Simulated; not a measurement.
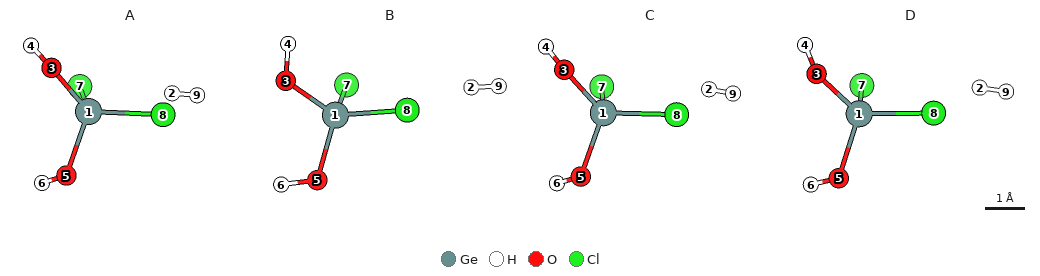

4 geometries from one relaxation of GeH$_{4}$O$_{2}$Cl$_{2}$, in shuffled order. The picture is a ball-and-stick view, seen at a tilt.

The run was meant to prepare an end point of a later path (reaction) calculation, from a guessed geometry; whether the relaxed structure still is that end point isn't judged here.

All numbers below come from RKS B3LYP/def2-SVP. (no spin polarisation; force threshold 0.03 eV/Å; at most 50 steps)

> Put them in the order of the run, from the start to the converged end.

A, C, D, B. They are steps 0, 3, 5, 15, at +11.0 kcal/mol, +2.65 kcal/mol, +1.30 kcal/mol relative to the last. Over 13 accepted moves (15 points after the start) the energy falls by 11.0 kcal/mol. The largest force component goes from 1.3 to 0.03 eV/Å. The line search rejected the trial steps at points 7, 12 of the run, counted from 0. The forces were under the threshold at step 11 (counted from 0), but the run went on from there. The largest move after the best rigid fit is that of H9, 1.43 Å. By element the largest moves are H 1.43 Å, O 0.75 Å, Cl 0.45 Å, Ge 0.37 Å. Some distances before and after: Ge1–Cl8 2.192 → 2.145 Å, H2–H9 0.717 → 0.761 Å, Ge1–Cl7 2.178 → 2.166 Å, Ge1–O5 1.763 → 1.754 Å. Bond angles that change, for instance: Cl7–Ge1–Cl8 122.9° → 108.1°, O3–Ge1–Cl8 105.0° → 112.9°, O3–Ge1–O5 114.1° → 107.2°. Among other motions, groups turn about Ge1–O3 by about 60°, Ge1–O5 by about 50°. The run took 29 s on 4 threads of AMD EPYC 7B13 (Zen 3), on a shared host, peak memory 0.32 GiB.

Limits of the set-up: the start holds two separate molecules, 2.4 Å apart at their closest, whose relative position is a soft coordinate and is computed without a dispersion correction.
